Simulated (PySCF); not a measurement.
# C$_{2}$H$_{13}$O$_{2}$PSi$_{3}$: what the fields show

| atom | x (Å) | y (Å) | z (Å) |
| --- | --- | --- | --- |
| C | -2.7029 | -0.6405 | 1.4167 |
| C | -2.3770 | -0.7180 | -0.0671 |
| O | -1.1432 | -0.1158 | -0.3453 |
| Si | -0.8082 | 1.4386 | -0.7064 |
| O | -1.5692 | 1.9532 | -2.0548 |
| Si | 1.4599 | 1.1663 | -0.8413 |
| Si | 2.2291 | -0.7245 | 0.2789 |
| P | 4.2095 | -0.2782 | 1.2460 |
| H | -2.7957 | 0.3992 | 1.7198 |
| H | -1.9045 | -1.1006 | 1.9934 |
| H | -3.6363 | -1.1578 | 1.6219 |
| H | -2.2978 | -1.7641 | -0.3832 |
| H | -3.1692 | -0.2359 | -0.6506 |
| H | -1.4344 | 2.3939 | 0.2047 |
| H | -1.4340 | 1.5654 | -2.9151 |
| H | 1.9222 | 1.1150 | -2.2481 |
| H | 2.1312 | 2.3830 | -0.3502 |
| H | 1.4070 | -1.1639 | 1.4152 |
| H | 2.3664 | -1.9225 | -0.5702 |
| H | 4.8336 | 0.0993 | 0.0740 |
| H | 4.7046 | -1.5631 | 1.1613 |

Geometry: GFN2-xTB.

Theory: PBE0/pcSseg-1, SCF density, gas phase, non-relativistic (PySCF).

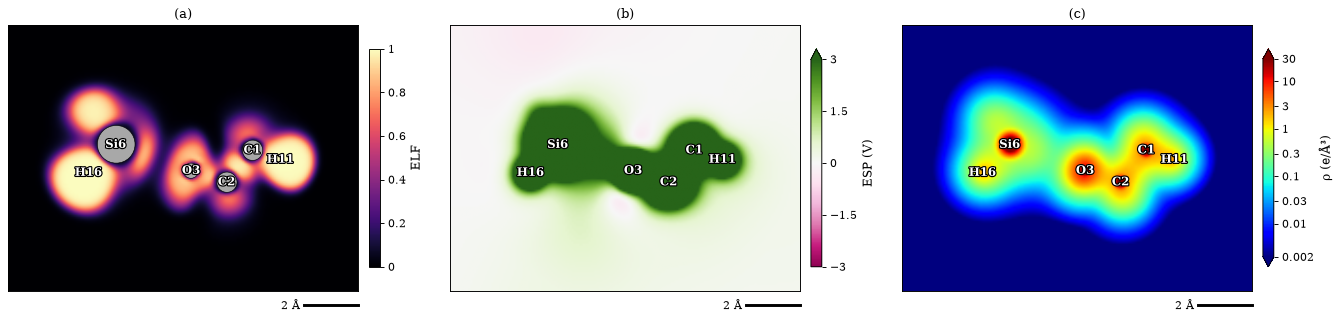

Figure 1. (a) electron localisation function; (b) electrostatic potential; (c) total electron density on the plane of atoms C1, C2 and O3. Grey discs cover the atomic cores in the ELF map.

**Describe what can be read from this map.**

- The plane passes through C, O, Si and H nuclei.
- C–O (1.40 Å): the density is about 2.1 e/Å³ at the midpoint, with its minimum of 1.7 e/Å³ about 0.5 Å from C; the ELF peaks at about 0.85 between the atoms: a shared but strongly polarised pair.
- C–C (1.52 Å): ρ is about 1.7 e/Å³ halfway; the ELF peaks at about 0.95 between the atoms (localised, covalent bonding).
- The ELF also peaks beside O3, away from the bonds: lone-pair regions.
- In this plane, outside the dense part of the molecule, the potential is most negative (−0.3 V) near P8, which lies off the plane.

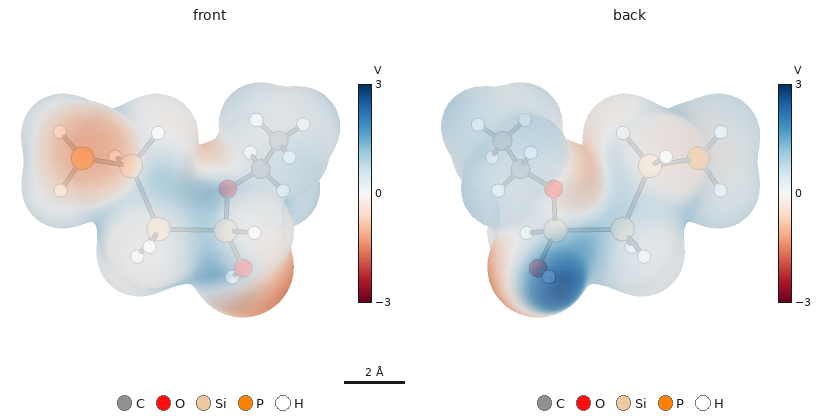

Figure 2. The molecular electrostatic potential painted on the density surface at 0.002 e/bohr³, seen from the front and from behind; the colour scale runs from red (negative) to blue (positive).

**Where is the surface potential most negative and most positive?**

The most negative region (about −1.3 V) lies over O5, the most positive (about +2.5 V) over H15. O5 is a likely acceptor of a hydrogen bond.

**What dipole moment does the calculation give?**

Its dipole moment is 2.63 D.

Cost: the PBE0/pcSseg-1 NMR shielding run behind this (21 atoms in its input) took 1.9 min (wall time) on one thread of Arm Neoverse N1, with a peak memory of 1.1 GiB. The host was shared with other jobs, which can slow a run.
